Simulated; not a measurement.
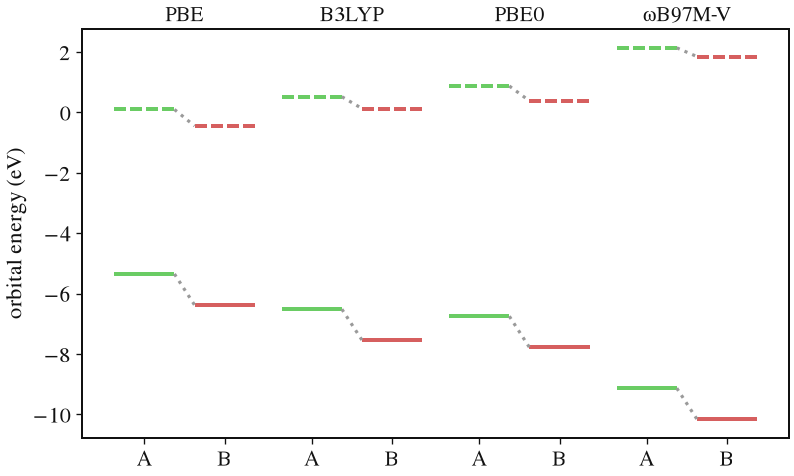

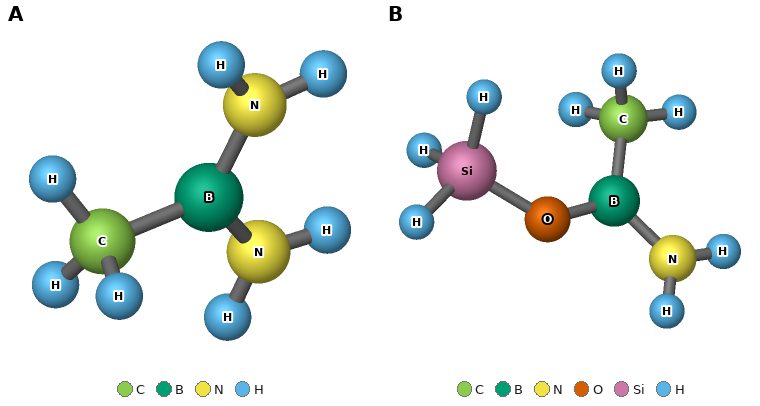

One change: A, CH₇BN₂ (SMILES CB(N)N), becomes B, CH₈BNOSi (SMILES CB(N)O[SiH3]). NH₂ on B is replaced by SiH₃O (bound through O). HOMO (solid) and LUMO (dashed) computed in def2-TZVPP at PBE0-D4/def2-TZVP geometries, both minima by their frequencies, gas phase. Empty levels above zero depend strongly on the basis.

What does the change do to HOMO and LUMO?

PBE: the HOMO falls by 1.03 eV, the LUMO falls by 0.54 eV, and the separation goes from 5.45 to 5.93 eV. B3LYP: the HOMO falls by 1.02 eV, the LUMO falls by 0.39 eV, and the separation goes from 7.03 to 7.67 eV. PBE0: the HOMO falls by 1.03 eV, the LUMO falls by 0.49 eV, and the separation goes from 7.62 to 8.16 eV. ωB97M-V: the HOMO falls by 1.02 eV, the LUMO falls by 0.29 eV, and the separation goes from 11.27 to 12.00 eV.

Do the functionals agree on the effect?

They agree on the direction for both levels; the HOMO shift lies between −1.03 and −1.02 eV and the LUMO shift between −0.54 and −0.29 eV, while the separations themselves differ by up to 6.1 eV between functionals.

Note: one conformer of each flexible molecule.
